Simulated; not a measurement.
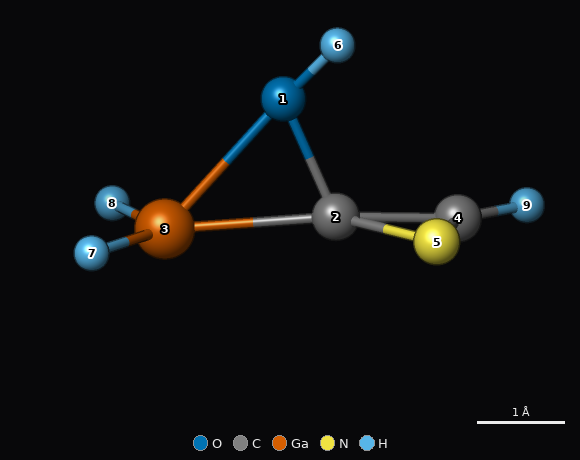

Starting structure of C2H4GaNO. The picture is a ball-and-stick view, seen from a free direction.

The start comes from GFN2-xTB.

All numbers below come from an electronic-structure code, RKS PBE0-D4/def2-TZVP.

The input:
```yaml
crystal:
  periodic: [false, false, false]
  atoms:
    - {symbol: O, position_ang: [0.082400, 0.089700, 1.103930]}
    - {symbol: C, position_ang: [-0.300220, 0.075380, -0.349960]}
    - {symbol: Ga, position_ang: [1.667880, -0.103010, -0.206780]}
    - {symbol: C, position_ang: [-1.682200, -0.216490, -0.634510]}
    - {symbol: N, position_ang: [-1.408400, 1.012490, -0.676980]}
    - {symbol: H, position_ang: [-0.631240, 0.414160, 1.671470]}
    - {symbol: H, position_ang: [2.537190, 1.174230, -0.157950]}
    - {symbol: H, position_ang: [2.225470, -1.541360, -0.035400]}
    - {symbol: H, position_ang: [-2.490880, -0.905100, -0.713820]}
basis:
  gaussian: {orbitals: def2-TZVP}
hamiltonian: {xc: pbe0, dispersion: d4}
relax: {f_tol: 0.005, max_steps: 150}
```

Command:
```bash
dft run in.yaml --threads 4 --pin off --events-out ev --progress --plain --max-ram 10444MiB
```

> Predict the outcome.

The atom that moves furthest after the best rigid fit is H8 (1.69 Å). Largest moves by element: H 1.69 Å, O 0.92 Å, N 0.56 Å, C 0.55 Å, Ga 0.13 Å. Near-neighbour distances that change, for instance: O1–Ga3 2.066 → 2.838 Å, O1–C2 1.503 → 1.391 Å, C2–N5 1.488 → 1.543 Å, C4–H9 1.065 → 1.086 Å. Bond angles that change, for instance: O1–C2–Ga3 71.2° → 114.0°, Ga3–C2–C4 161.6° → 124.9°, Ga3–C2–N5 144.3° → 117.4°. After 33 accepted moves (39 points after the start) the energy has fallen by 42.3 kJ/mol. Largest force component: 1.6 eV/Å at the start, 0.0033 eV/Å at the end. The line search rejected the trial steps at points 3, 9, 11, 19, 28, 31 of the run, counted from 0.

The structure at the end:

```xyz
9

O    -0.3653    0.8417    1.3849
C    -0.2004    0.1681    0.1786
Ga    1.6787   -0.2012   -0.2845
C    -1.3420   -0.4945   -0.4084
N    -1.1400    0.6113   -0.9624
H    -1.2954    1.0696    1.5006
H     2.8477    0.2958    0.6263
H     1.9066   -1.0093   -1.6087
H    -2.0898   -1.2815   -0.4264
```

After the run, drawn alike:

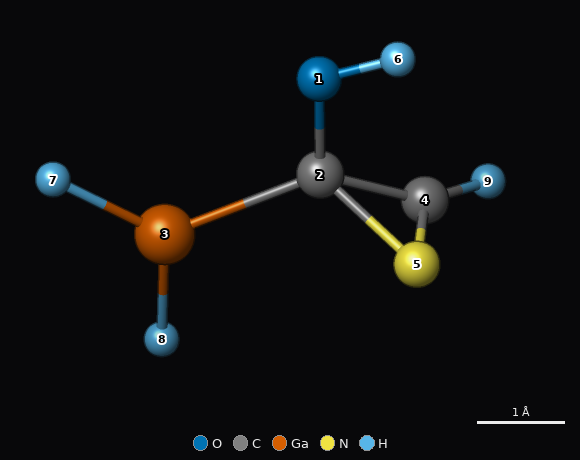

Run time: the PBE0-D4/def2-TZVP relaxation behind this (9 atoms in its input) took 2.2 min on 4 threads of Arm Neoverse V1. The host was shared, and the program was a development build.
